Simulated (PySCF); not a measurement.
**C₅H₁₀NOP: a tour of settings**

Which settings matter for C₅H₁₀NOP (`NP1CCC(=O)CC1`)?

Computed with PySCF 2.14.0, with density-fitted response routines of our own, on a single molecule, in the gas phase or a continuum. Atoms count from 0, in the outputs and in this text.

1 further run of the same task is left out (set aside as unsound or not needed).

## Step 1: The molecule as given

18 atoms, charge 0, multiplicity 1; geometry from: GFN2-xTB.

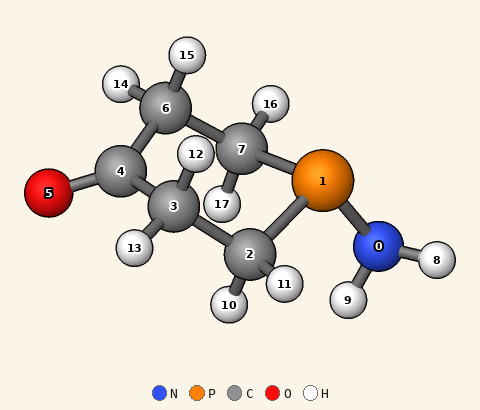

As it starts; nitrogen blue, phosphorus orange, carbon grey, oxygen red, hydrogen white, atoms numbered; sticks join atoms by distance.

## Step 2: Nuclear shieldings: PBE0/pcSseg-1

What the job is given:

```
{"job": {"kind": "nmr", "xc": "PBE0", "basis": "pcSseg-1"}, "charge": 0, "multiplicity": 1}
N      2.400389    -0.849972     0.805183
P      0.732484    -0.719698     1.082723
C     -0.007755    -1.265207    -0.549643
C     -1.434087    -0.733220    -0.691229
C     -1.434563     0.777460    -0.763824
O     -1.820431     1.379487    -1.733920
C     -0.889769     1.471437     0.463770
C      0.573395     1.092779     0.696145
H      2.815558    -1.682332     1.201101
H      2.698310    -0.734259    -0.158162
H      0.614738    -0.905218    -1.377311
H     -0.019197    -2.358404    -0.584502
H     -2.022024    -1.045401     0.175140
H     -1.900188    -1.129716    -1.596671
H     -0.986905     2.551496     0.330408
H     -1.482586     1.168543     1.330787
H      0.974972     1.655604     1.541845
H      1.178900     1.332939    -0.183497
```

With the program's defaults for keys left out, this is: GIAO PBE0/pcSseg-1 NMR shielding, non-relativistic, gas phase.

On the command line:

```
> OMP_NUM_THREADS=1 python probes_run.py task.json out
```

This one command runs all jobs of the session in turn.

Standard output:

```text
coarse grid: 15408 points
cycle   1  E = -667.1290908386  dE =  1.147e+00  |g| = 8.417e-01  |ddm| = 3.893e+00
cycle   2  E = -666.7908448104  dE =  3.382e-01  |g| = 1.579e+00  |ddm| = 2.310e+00
cycle   3  E = -667.2642934570  dE = -4.734e-01  |g| = 2.123e-01  |ddm| = 1.757e+00
cycle   4  E = -667.2738724805  dE = -9.579e-03  |g| = 6.472e-02  |ddm| = 2.199e-01
cycle   5  E = -667.2747680305  dE = -8.955e-04  |g| = 1.294e-02  |ddm| = 6.762e-02
cycle   6  E = -667.2748062932  dE = -3.826e-05  |g| = 4.176e-03  |ddm| = 1.656e-02
cycle   7  E = -667.2748097642  dE = -3.471e-06  |g| = 1.030e-03  |ddm| = 4.381e-03
final grid: 143888 points
cycle   8  E = -667.3319721970  dE = -3.490e-05  |g| = 1.425e-02  |ddm| = 3.704e-02
cycle   9  E = -667.3318773194  dE =  9.488e-05  |g| = 2.634e-02  |ddm| = 2.987e-02
cycle  10  E = -667.3320125874  dE = -1.353e-04  |g| = 3.102e-03  |ddm| = 2.083e-02
cycle  11  E = -667.3320144495  dE = -1.862e-06  |g| = 2.876e-04  |ddm| = 2.446e-03
cycle  12  E = -667.3320144654  dE = -1.592e-08  |g| = 1.206e-04  |ddm| = 4.327e-04
cycle  13  E = -667.3320144683  dE = -2.900e-09  |g| = 4.471e-05  |ddm| = 1.481e-04
cycle  14  E = -667.3320144688  dE = -4.597e-10  |g| = 9.928e-06  |ddm| = 5.402e-05
converged SCF energy = -667.3320144688

GIAO shielding tensors (ppm)
atom      isotropic    diamagn.    paramagn.     s11        s22        s33       span
  0 N      232.452     318.369     -85.917    195.786    235.136    266.434     70.648
  1 P      332.380     965.040    -632.660    283.979    294.334    418.826    134.847
  2 C      142.806     253.294    -110.488    118.446    141.159    168.812     50.366
  3 C      145.786     252.082    -106.296    129.767    132.091    175.498     45.731
  4 C      -27.777     248.170    -275.947   -112.925    -77.061    106.656    219.580
  5 O     -348.768     396.717    -745.484   -938.330   -417.091    309.119   1247.448
  6 C      144.869     252.054    -107.185    128.577    131.381    174.649     46.072
  7 C      146.536     252.660    -106.125    125.546    145.372    168.689     43.142
  8 H       30.371      29.981       0.390     22.820     26.388     41.906     19.085
  9 H       31.179      32.073      -0.894     23.615     29.583     40.338     16.722
 10 H       30.406      33.052      -2.646     27.551     30.094     33.572      6.021
 11 H       29.401      31.412      -2.011     25.425     27.844     34.935      9.510
 12 H       29.229      30.381      -1.152     26.410     28.158     33.120      6.710
 13 H       29.339      30.124      -0.785     25.224     27.597     35.197      9.973
 14 H       29.267      29.988      -0.721     25.166     27.518     35.118      9.952
 15 H       29.172      30.239      -1.068     26.323     28.073     33.119      6.796
 16 H       29.333      30.658      -1.325     24.975     27.639     35.385     10.410
 17 H       30.121      32.733      -2.612     26.928     30.090     33.343      6.415
```

Run time: 1.9 min. Hardware: 1 thread, shared host.

The references, computed at this level on geometries of the same kind, shield at (ppm): 1H TMS 31.72, 13C TMS 186.9, 15N NH3 267.7, 17O H2O 336.1, 31P H3PO4 318.4. Their shielding less the atom's gives the shift. The references are single molecules in the gas phase, so shifts against H2O, NH3, PH3, H3PO4 or CFCl3 are not on the usual liquid scales and can be off by tens of ppm. Atoms listed in one row are averaged.

| atoms | environment | σ (ppm) | δ (ppm) | δ scaled to CDCl3 |
| --- | --- | --- | --- | --- |
| C4 | ketone carbonyl carbon | -27.8 | 214.7 | 207.6 |
| C2, C7 | sp3 CH2 bonded to P | 144.7 | 42.3 | 39.3 |
| C3, C6 | sp3 CH2 α to a carbonyl | 145.3 | 41.6 | 38.7 |
| H12, H13, H14, H15 | hydrogen on an sp3 CH2 α to a carbonyl | 29.25 | 2.47 | 2.43 |
| H10, H11, H16, H17 | hydrogen on an sp3 CH2 bonded to P | 29.82 | 1.90 | 1.90 |
| H8, H9 | hydrogen on a nitrogen bonded to P | 30.77 | 0.94 | – |
| N0 | nitrogen bonded to P, 2 H | 232.5 | 35.3 | – |
| P1 | phosphorus bonded to 2 C, N, in a 6-membered ring | 332.4 | -14.0 | – |
| O5 | ketone oxygen | -348.8 | 684.8 | – |

The scaled column applies a straight-line fit of computed shieldings to shifts measured in CDCl3 (root-mean-square error 0.16 ppm for H, 1.9 ppm for C).

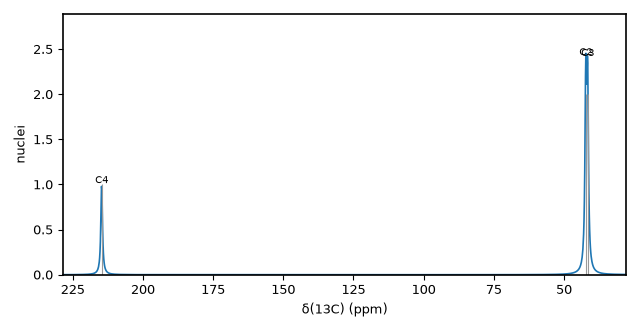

13C lines at the computed shifts, without couplings. Lines are broadened to a width of 0.69 ppm (Lorentzian).

Charges from the same density, by scheme (e):

| atoms | Mulliken | IAO | Hirshfeld | ESP fit |
| --- | --- | --- | --- | --- |
| N0 | -0.59 | -0.76 | -0.27 | -0.79 |
| P1 | 0.51 | 0.63 | 0.18 | -0.10 |
| C2, C7 | -0.44 | -0.45 | -0.12 | -0.05 |
| C3, C6 | -0.22 | -0.32 | -0.08 | -0.37 |
| C4 | 0.20 | 0.39 | 0.17 | 0.69 |
| O5 | -0.35 | -0.41 | -0.24 | -0.52 |

Hirshfeld charges:

N0 -0.27; P1 0.18; C2 -0.12; C3 -0.08; C4 0.17; O5 -0.24; C6 -0.08; C7 -0.12; H8 0.12; H9 0.11; H10 0.03; H11 0.04; H12 0.05; H13 0.05; H14 0.05; H15 0.05; H16 0.04; H17 0.04

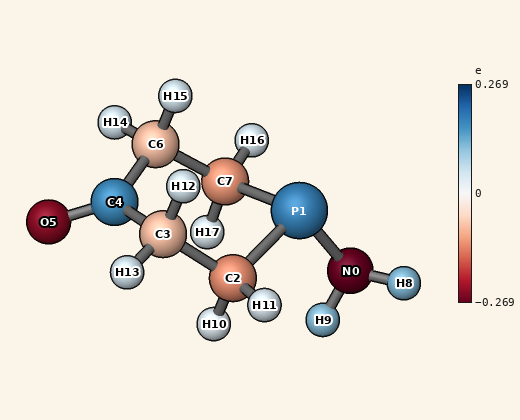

Hirshfeld charges, as colours on the atoms.

Mayer bond orders: N0–P1 0.98, P1–C2 0.94, C2–C3 1.01, C3–C4 0.97, C4–O5 2.04, C4–C6 0.97, C6–C7 1.01, C7–P1 0.94.

Ring of atoms P1, C2, C3, C4, C6, C7: NICS(0) -1.4, NICS(1) -1.9, NICS(1)zz 3.9 ppm (means of both faces).

The fields below are evaluated on a grid from the run's orbitals.

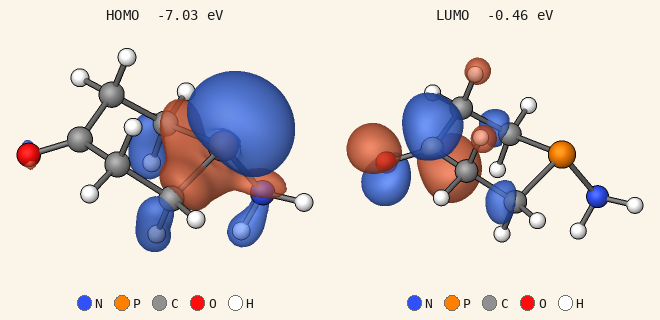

Frontier orbitals at PBE0/pcSseg-1; each surface holds 70 % of the orbital's density, blue and red mark the sign.

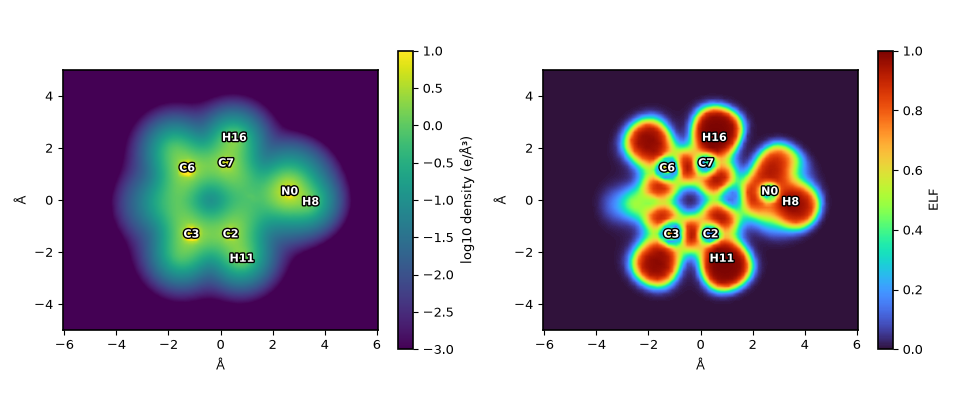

Density (left) and ELF (right) in a plane through or near 8 of the atoms.

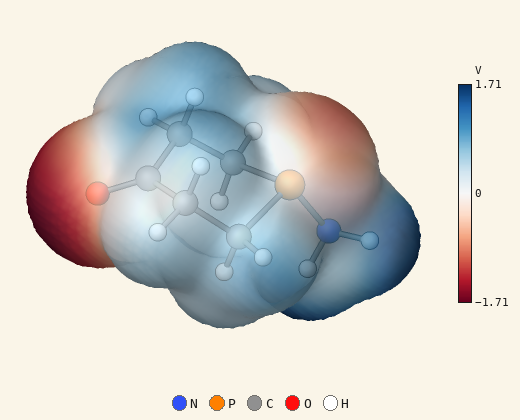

The potential that a unit positive charge feels on the 0.002 e/bohr³ surface, from -1.71 V near O5 to 1.69 V near H9.

## Step 3: Excited states and response: PBE0/def2-SVPD

The job, as its differences from that of step 2:

```diff
@@ -1,2 +1,2 @@
-{"job": {"kind": "nmr", "xc": "PBE0", "basis": "pcSseg-1"}, "charge": 0, "multiplicity": 1}
+{"job": {"kind": "uv", "xc": "PBE0", "basis": "def2-SVPD", "nstates": 6, "ntriplets": 2}, "charge": 0, "multiplicity": 1}
 N      2.400389    -0.849972     0.805183
```

Level: TDDFT PBE0/def2-SVPD, vertical, gas phase, core orbitals frozen in the response.

Standard output:

```text
coarse grid: 15408 points
cycle   1  E = -666.8425408341  dE =  1.075e+00  |g| = 8.041e-01  |ddm| = 6.177e+00
cycle   2  E = -666.4984173570  dE =  3.441e-01  |g| = 1.554e+00  |ddm| = 3.358e+00
cycle   3  E = -666.9729721993  dE = -4.746e-01  |g| = 1.982e-01  |ddm| = 2.354e+00
cycle   4  E = -666.9815797556  dE = -8.608e-03  |g| = 6.185e-02  |ddm| = 3.615e-01
cycle   5  E = -666.9824368246  dE = -8.571e-04  |g| = 1.253e-02  |ddm| = 1.236e-01
cycle   6  E = -666.9824752738  dE = -3.845e-05  |g| = 3.912e-03  |ddm| = 3.255e-02
cycle   7  E = -666.9824785070  dE = -3.233e-06  |g| = 1.076e-03  |ddm| = 8.567e-03
final grid: 143888 points
cycle   8  E = -667.0690619589  dE = -4.664e-05  |g| = 1.332e-02  |ddm| = 1.698e-01
cycle   9  E = -667.0689778739  dE =  8.408e-05  |g| = 2.436e-02  |ddm| = 4.623e-02
cycle  10  E = -667.0690989433  dE = -1.211e-04  |g| = 3.013e-03  |ddm| = 2.933e-02
cycle  11  E = -667.0691007857  dE = -1.842e-06  |g| = 3.255e-04  |ddm| = 4.512e-03
cycle  12  E = -667.0691008087  dE = -2.298e-08  |g| = 1.305e-04  |ddm| = 1.166e-03
cycle  13  E = -667.0691008124  dE = -3.685e-09  |g| = 4.743e-05  |ddm| = 3.584e-04
cycle  14  E = -667.0691008129  dE = -5.582e-10  |g| = 1.078e-05  |ddm| = 1.268e-04
converged SCF energy = -667.0691008129

Static polarisability (au): isotropic 92.021, principal 78.586 90.514 106.962

Singlet excitations
state   eV       nm        f      main configurations
  1   4.3177    287.2   0.00005   H-1->L 0.95
  2   5.3507    231.7   0.00123   H->L 0.99
  3   5.8545    211.8   0.00115   H-2->L 0.95
  4   6.1961    200.1   0.06970   H->L+1 0.95
  5   6.4362    192.6   0.01489   H-2->L+1 0.58, H-1->L+1 0.34
  6   6.5382    189.6   0.00357   H-1->L+1 0.57, H-2->L+1 0.33

Triplet excitations (Tamm-Dancoff, eV): 3.7148 5.0928
```

Wall time 2.4 min (1 thread, shared host).

Frontier orbitals and where they lie:

| orbital | eV | atoms |
| --- | --- | --- |
| HOMO−3 | -9.38 | N0 22 %, P1 15 %, C7 14 % |
| HOMO−2 | -7.52 | N0 48 %, C2 11 %, P1 11 % |
| HOMO−1 | -7.16 | O5 55 %, C4 12 %, C6 10 % |
| HOMO | -7.01 | P1 59 %, C2 11 %, C7 10 % |
| LUMO | -0.60 | C4 35 %, O5 31 %, C3 6 % |
| LUMO+1 | 0.31 | P1 23 %, N0 13 %, H8 10 % |
| LUMO+2 | 0.78 | C2 15 %, H10 14 %, H9 9 % |

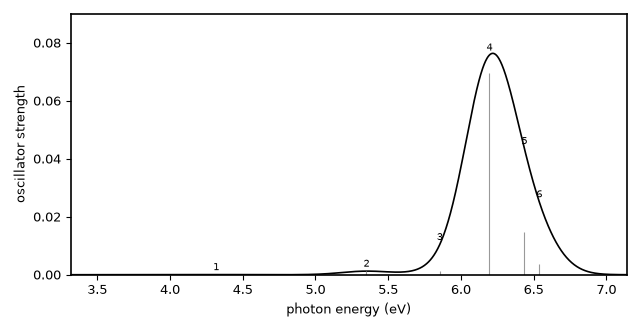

Absorption spectrum from the 6 singlet states computed; above the last one it falls off for lack of states. Lines are broadened to a width of 0.40 eV (Gaussian).

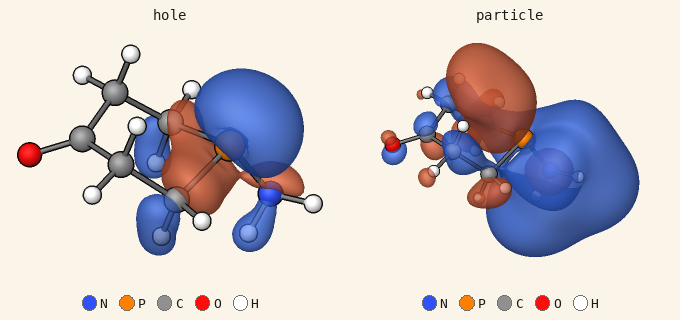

Leading natural transition orbitals of singlet state 4: the electron leaves the hole (left) for the particle orbital (right).

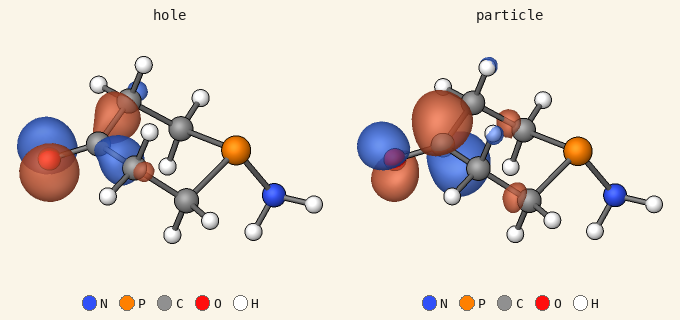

Leading natural transition orbitals of singlet state 1: the electron leaves the hole (left) for the particle orbital (right).

Further results of this job:

| property | computed |
| --- | --- |
| dipole moment (D) | 2.79 |
| polarisability (Å³) | 13.64 |
| HOMO–LUMO gap (eV) | 6.42 |
| −ε(HOMO) (eV) | 7.01 |

[end of part 1 of 3]
